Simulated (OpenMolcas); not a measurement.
**Excited-state calculation of SF3 (charge +1) (part 1 of 3)**

The run: excited-state calculation of SF3, charge +1, SMILES F[S+](F)F. Method and program: CASPT2/6-31G* (OpenMolcas 26.06).

Some settings of this run were made unusual or wrong on purpose. The geometry comes from this level: PBE0-D4/def2-TZVP.

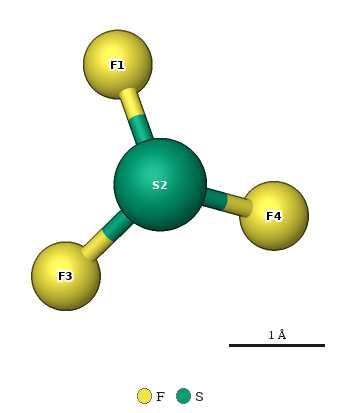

**Figure 1.** The input geometry (ball-and-stick view, seen at a tilt; atoms are numbered from 1 in the order of the input). Bond lengths as drawn: F–S 1.50 Å.

The input:
```
&GATEWAY
  Coord = mol.xyz
  Basis = 6-31G*
  Group = NoSym
  RICD

&SEWARD

&RASSCF
  FileOrb = $CurrDir/step2.RasOrb
  Spin = 1
  Nactel = 4 0 0
  Inactive = 19
  Ras2 = 4
  CIRoot = 5 5 1
  OrbListing = Nothing

&CASPT2
  Multistate = all
  IPEA = 3
```

File mol.xyz:
```
4

F      0.623020     0.191030     1.167760
S      0.432770    -0.058560    -0.301740
F     -0.545420    -1.197460    -0.238600
F     -0.510370     1.064990    -0.627420
```

Hardware: 1 thread of Intel Xeon (Granite Rapids), 64 GiB of memory available, shared host.

Run as:
```bash
export MOLCAS_MEM=1860
pymolcas step9.inp > step9.log
```

The program's output:
```
--- Start Module: gateway ---

                                              &GATEWAY

                       available to each process: 1.9 GB of memory, 1 thread

++    Symmetry information:
      ---------------------

                    Character Table for C1

                             E
                    a        1  x, y, xy, Rz, z, xz, Ry, yz, Rx, I
--

++    Basis set information:
      ----------------------

      Basis set label: F.6-31G**....

      Electronic valence basis set:
      ------------------
      Associated Effective Charge   9.000000 au
      Associated Actual Charge      9.000000 au
      Nuclear Model: Point charge

      Shell  nPrim  nBasis  Cartesian Spherical Contaminant
         s      10       3        X
         p       4       2        X
         d       1       1        X

      Basis set label: S.6-31G**....

      Electronic valence basis set:
      ------------------
      Associated Effective Charge  16.000000 au
      Associated Actual Charge     16.000000 au
      Nuclear Model: Point charge

      Shell  nPrim  nBasis  Cartesian Spherical Contaminant
         s      16       4        X
         p      10       3        X
         d       1       1        X

      Basis set label: F.6-31G**....

      Electronic valence basis set:
      ------------------
      Associated Effective Charge   9.000000 au
      Associated Actual Charge      9.000000 au
      Nuclear Model: Point charge

      Shell  nPrim  nBasis  Cartesian Spherical Contaminant
         s      10       3        X
         p       4       2        X
         d       1       1        X
--

++    Molecular structure info:
      -------------------------

                    ************************************************
                    **** Cartesian Coordinates / bohr, angstrom ****
                    ************************************************

     Center  Label                x              y              z                     x              y              z
        1      F1               1.177337       0.360994       2.206747              0.623020       0.191030       1.167760
        2      S2               0.817817      -0.110662      -0.570206              0.432770      -0.058560      -0.301740
        3      F3              -1.030694      -2.262871      -0.450889             -0.545420      -1.197460      -0.238600
        4      F4              -0.964460       2.012539      -1.185652             -0.510370       1.064990      -0.627420

                    ***************************************
                    *    InterNuclear Distances / bohr    *
                    ***************************************

               1 F1            2 S2            3 F3            4 F4
    1 F1       0.000000
    2 S2       2.839574        0.000000
    3 F3       4.338560        2.839583        0.000000
    4 F4       4.338578        2.839589        4.338595        0.000000

                    *******************************************
                    *    InterNuclear Distances / angstrom    *
                    *******************************************

               1 F1            2 S2            3 F3            4 F4
    1 F1       0.000000
    2 S2       1.502638        0.000000
    3 F3       2.295867        1.502643        0.000000
    4 F4       2.295877        1.502646        2.295885        0.000000

                    **************************************
                    *    Valence Bond Angles / degree    *
                    **************************************
                          Atom centers                 Phi
                      1 F1       2 S2       3 F3        99.63
                      1 F1       2 S2       4 F4        99.63
                      3 F3       2 S2       4 F4        99.63
--

            Nuclear Potential Energy            208.14419218 au

--- Stop Module: gateway /rc=_RC_ALL_IS_WELL_ ---

--- Start Module: seward ---

                                              &SEWARD

                       available to each process: 1.9 GB of memory, 1 thread

               SEWARD will generate:
                  Multipole Moment integrals up to order  2
                  Kinetic Energy integrals
                  Nuclear Attraction integrals (point charge)
                  One-Electron Hamiltonian integrals
                  Velocity integrals
                  Orbital angular momentum around (  0.1193  -0.0161  -0.0832 )
                  Velocity quadrupole around (  0.1193  -0.0161  -0.0832 )
                  RI decomposed two-electron repulsion integrals stored Cholesky style
                   - acCD auxiliary basis
                   - CD Threshold:   1.00E-04

                   Integrals are discarded if absolute value <: 1.00E-14
                   Integral cutoff threshold is set to       <: 1.00E-16

            Nuclear Potential Energy            208.14419218 au

      Basis set specifications :
      Symmetry species         a
      Basis functions           64

--- Stop Module: seward /rc=_RC_ALL_IS_WELL_ ---

--- Start Module: rasscf ---

                                              &RASSCF

                       available to each process: 1.9 GB of memory, 1 thread

      Header of the ONEINT file:
      --------------------------

      OrdInt status: non-squared

      Cartesian coordinates in angstrom:
      -----------------------------------------------------
      No.  Label        X            Y            Z
      -----------------------------------------------------
       1   F1         0.62302000   0.19103000   1.16776000
       2   S2         0.43277000  -0.05856000  -0.30174000
       3   F3        -0.54542000  -1.19746000  -0.23860000
       4   F4        -0.51037000   1.06499000  -0.62742000
      -----------------------------------------------------
      Nuclear repulsion energy =  208.14419218

++    Wave function specifications:
      -----------------------------

      Number of closed shell electrons          38
      Number of electrons in active shells       4
      Max number of holes in RAS1 space          0
      Max nr of electrons in RAS3 space          0
      Number of inactive orbitals               19
      Number of active orbitals                  4
      Number of secondary orbitals              41
      Spin quantum number                      0.0
      State symmetry                             1
--

++    Orbital specifications:
      -----------------------

      Symmetry species                           1
                                                 a
      Frozen orbitals                            0
      Inactive orbitals                         19
      Active orbitals                            4
      RAS1 orbitals                              0
      RAS2 orbitals                              4
      RAS3 orbitals                              0
      Secondary orbitals                        41
      Deleted orbitals                           0
      Number of basis functions                 64
--

++    CI expansion specifications:
      ----------------------------

      Number of CSFs                            20
      Number of spin combinations               21
      Number of determinants                    36
      Number of root(s) required                 5
      Root chosen for geometry opt.              5
      CI roots used                              1     2     3     4     5
      weights                                0.200 0.200 0.200 0.200 0.200
      highest root included in the CI            5
      max. size of the explicit Hamiltonian     20
--

++    Optimization specifications:
      ----------------------------

      RASSCF algorithm: LK RI/DF
      Maximum number of macro iterations       200
      Maximum number of SX iterations          100
      Threshold for RASSCF energy            1.000E-08
      Threshold for max MO rotation          1.000E-01
      Threshold for max BLB element          1.000E-04
      Level shift parameter                  5.000E-01
      Make Quasi-Newton update
--

      The MO-coefficients are taken from the file:
      step2.RasOrb
      Title: RASSCF average (pseudo-natural) orbitals

      Total molecular charge    1.00

      ************************************************************************************************************************
      *                                            Wave function control section                                             *
      ************************************************************************************************************************

                                         RASSCF iterations: Energy and convergence statistics
                                         ----------------------------------------------------

          iter iter root      energy       change     param      element    value   shift minimum  type update hh:mm:ss
 Nr of preliminary CI iterations:   1
        1   1    3    0  -695.05308231    0.00E+00   2.79E-05   18  20 1  5.60E-06   0.21   0.00    SX    NO    0:00:00
        2   1    3    0  -695.05308231   -6.40E-10   3.22E-05   18  20 1  6.47E-06   0.21   0.00    SX    NO    0:00:00
        3   1    3    0  -695.05308231   -8.06E-10   3.75E-05   18  20 1  7.54E-06   0.21   0.00    SX    NO    0:00:00
        4   1    3    0  -695.05308231   -1.07E-09   4.32E-05   18  20 1  8.70E-06   0.21   0.00    SX    NO    0:00:00
      Convergence after  4 iterations
        5   1    3    0  -695.05308231   -1.42E-09   4.32E-05   18  20 1  1.01E-05   0.21   0.00    SX    NO    0:00:00

      ************************************************************************************************************************
                                                      Wave function printout:
                       occupation of active orbitals, and spin coupling of open shells (u,d: Spin up or down)
      ************************************************************************************************************************

      Note: transformation to natural orbitals
      has been made, which may change the order of the CSFs.

      printout of CI-coefficients larger than  0.05 for root  1
      energy=    -695.407906
      conf/sym  1111     Coeff  Weight
             1  2200  -0.99378 0.98759
             6  2020   0.07153 0.00512
             8  2002   0.07153 0.00512

      printout of CI-coefficients larger than  0.05 for root  2
      energy=    -695.012716
      conf/sym  1111     Coeff  Weight
             2  2ud0   0.96651 0.93415
             5  u20d  -0.23616 0.05577
             7  20ud   0.05724 0.00328

      printout of CI-coefficients larger than  0.05 for root  3
      energy=    -695.012713
      conf/sym  1111     Coeff  Weight
             3  2u0d   0.96652 0.93416
             4  u2d0   0.23617 0.05578
             7  20ud   0.06310 0.00398

      printout of CI-coefficients larger than  0.05 for root  4
      energy=    -694.916055
      conf/sym  1111     Coeff  Weight
             2  2ud0  -0.22751 0.05176
             4  u2d0  -0.16441 0.02703
             5  u20d  -0.95240 0.90707
            10  udud  -0.05171 0.00267
            16  u02d   0.07781 0.00605

      printout of CI-coefficients larger than  0.05 for root  5
      energy=    -694.916022
      conf/sym  1111     Coeff  Weight
             3  2u0d   0.22752 0.05177
             4  u2d0  -0.95240 0.90707
             5  u20d   0.16441 0.02703
            17  u0d2  -0.07781 0.00605

      Natural orbitals and occupation numbers for root  1
      sym 1:   1.997495   1.977675   0.012414   0.012415

      Natural orbitals and occupation numbers for root  2
      sym 1:   1.943395   1.081963   0.913261   0.061381

      Natural orbitals and occupation numbers for root  3
      sym 1:   1.943389   1.071530   0.059473   0.925607

      Natural orbitals and occupation numbers for root  4
      sym 1:   1.053413   1.927334   0.071626   0.947628

      Natural orbitals and occupation numbers for root  5
      sym 1:   1.053333   1.927753   0.946822   0.072092

      ************************************************************************************************************************
      *                                                    Final results                                                     *
      ************************************************************************************************************************

++    Final optimization conditions:
      ------------------------------

      Average CI energy                            -695.05308231
      RASSCF energy for state  5                   -694.91602197
      Super-CI energy                                -0.00000000
      RASSCF energy change                           -0.00000000
      Max change in MO coefficients               2.609E-05
      Max non-diagonal density matrix element     4.324E-05
      Maximum BLB matrix element                  1.008E-05
      (orbital pair  18,  20 in symmetry   1)
      Norm of electronic gradient            2.635E-01
--

      Final state energy(ies):
      ------------------------

::    RASSCF root number  1 Total energy:   -695.40790558
::    RASSCF root number  2 Total energy:   -695.01271645
::    RASSCF root number  3 Total energy:   -695.01271276
::    RASSCF root number  4 Total energy:   -694.91605482
::    RASSCF root number  5 Total energy:   -694.91602197
      Von Neumann Entropy (Root   1) =  0.10884

      Mulliken population analysis for root number:  1
      -----------------------------------------------

++    Molecular charges:
      ------------------

      Mulliken charges per centre
      ---------------------------

                F1      S2      F3      F4
      Total    9.3214 14.0357  9.3214  9.3215

      N-E     -0.3214  1.9643 -0.3214 -0.3215

      Total electronic charge=   42.000000

      Total            charge=    1.000000
--
```

Cost: the OpenMolcas run behind this (4 atoms in its input) took 3.3 s of wall time on one thread of Intel Xeon 6975P-C (Granite Rapids). The machine was shared with other jobs.
